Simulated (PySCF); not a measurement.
CH7NSi: frequency calculation

System: CH7NSi.
Method: RKS PBE0-D4/def2-TZVP, density fitting (PySCF 2.14.0).

The geometry comes from this level: PBE0-D4/def2-TZVP.

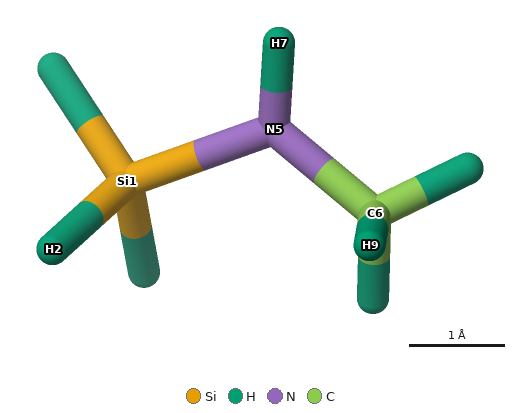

Fig. 1: The input geometry (stick view, seen at a tilt; atoms are numbered from 1 in the order of the input).

Input
```python
import json, numpy as np
from pyscf import gto, scf, dft, mp, cc
EV, BOHR = 27.211386245988, 0.529177210903
mol = gto.M(atom="""
Si -1.169605 0.764864 -0.584081
H -0.971139 1.678513 -1.751622
H -1.252312 1.629872 0.623936
H -2.439478 0.022024 -0.792522
N 0.070235 -0.396016 -0.341793
C 1.431043 -0.039001 -0.003446
H -0.007517 -1.271613 -0.833166
H 1.425240 0.820789 0.672220
H 2.047747 0.229632 -0.871739
H 1.928670 -0.857093 0.525133
""", basis="def2-tzvp", charge=0, spin=0, max_memory=8670, verbose=0)
def mean_field(mol, dm=None):
    mf = dft.RKS(mol, xc="pbe0").density_fit()
    mf.conv_tol = 1e-9; mf.grids.level = 4
    mf.kernel(dm0=dm)
    if not mf.converged: mf = mf.newton().run(mf.mo_coeff, mf.mo_occ)
    assert mf.converged
    return mf
def d4(mol):
    from pyscf.dispersion.dftd4 import DFTD4Dispersion
    real = gto.M(atom=[(mol.atom_pure_symbol(i), mol.atom_coord(i)) for i in range(10)], unit='B', charge=mol.charge, spin=None, basis='def2-svp', verbose=0)
    r = DFTD4Dispersion(real, xc="pbe0", atm=True).get_dispersion(grad=True); return r["energy"], r["gradient"]
def energy_and_gradient(mol, dm=None):
    mf = mean_field(mol, dm); e, g = d4(mol)
    return mf, (mf.e_tot + e) * EV, (mf.nuc_grad_method().kernel()[:10] + g) * EV / BOHR
out = {}
from pyscf.hessian import thermo
mf = mean_field(mol); n = mol.natm; h = mf.Hessian().kernel(); x0 = mol.atom_coords()
for i in range(n):
    for a in range(3):
        g = []
        for s in (1, -1):
            x = x0.copy(); x[i, a] += s * 0.005; g.append(d4(mol.set_geom_(x, unit='B', inplace=False))[1])
        h[i, :, a, :] += (g[0] - g[1]) / 0.01
for i in range(n): h[i, i] -= h[i].sum(0)  # translational sum rule: the analytic Hessian lacks the grid's response
w = thermo.harmonic_analysis(mol, h, imaginary_freq=False)['freq_wavenumber']; r = w[w > 0] * 1.239842e-4; T = [298.15, 498.15, 698.15, 898.15]
print("Vibrations: " + " ".join(f"{a:.2f}" for a in w) + f" cm⁻¹, zero-point energy {r.sum() / 2:.6f} eV")
A = [r.sum() / 2 + 8.617333e-5 * t * np.log(1 - np.exp(-r / 8.617333e-5 / t)).sum() for t in T]
out.update(energy=(mf.e_tot + d4(mol)[0]) * EV, converged=True, hessian=(h.transpose(0, 2, 1, 3).reshape(3 * n, -1) * EV / BOHR**2).round(5).tolist(), temperatures=T, free_energy=A)
out['s2'] = mf.spin_square()[0]; out['nelec'] = mol.nelec
print(f"Total energy {out['energy']:.6f} eV, <S^2> {out['s2']:.4f}")
json.dump(out, open("out.json", "w"), default=float)
```

Launch command:
```bash
OMP_NUM_THREADS=4 python run.py
```

The program's output
```
Vibrations: 131.79 136.77 234.85 416.91 685.29 697.66 804.53 914.78 962.81 986.64 1105.31 1144.99 1157.99 1407.53 1459.73 1486.66 1514.82 2165.35 2213.88 2229.26 2999.97 3068.63 3105.19 3632.49 cm⁻¹, zero-point energy 2.148884 eV
Total energy -10513.826837 eV, <S^2> 0.0000
```

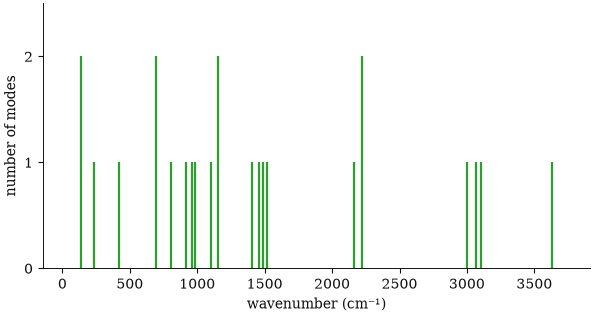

Fig. 2: Harmonic vibrational wavenumbers from the force constants; neighbouring modes closer than 16 cm⁻¹ are counted in one stick. 24 modes from 132 to 3632 cm⁻¹, none imaginary.

Key numbers

- outcome: converged
- total energy: −10513.8268 eV
- hardware: 4 threads of Arm Neoverse V1, 23 GiB of memory available, shared host
- wall time: 3.3 min (CPU time 12 min)
- peak memory: 1.9 GiB
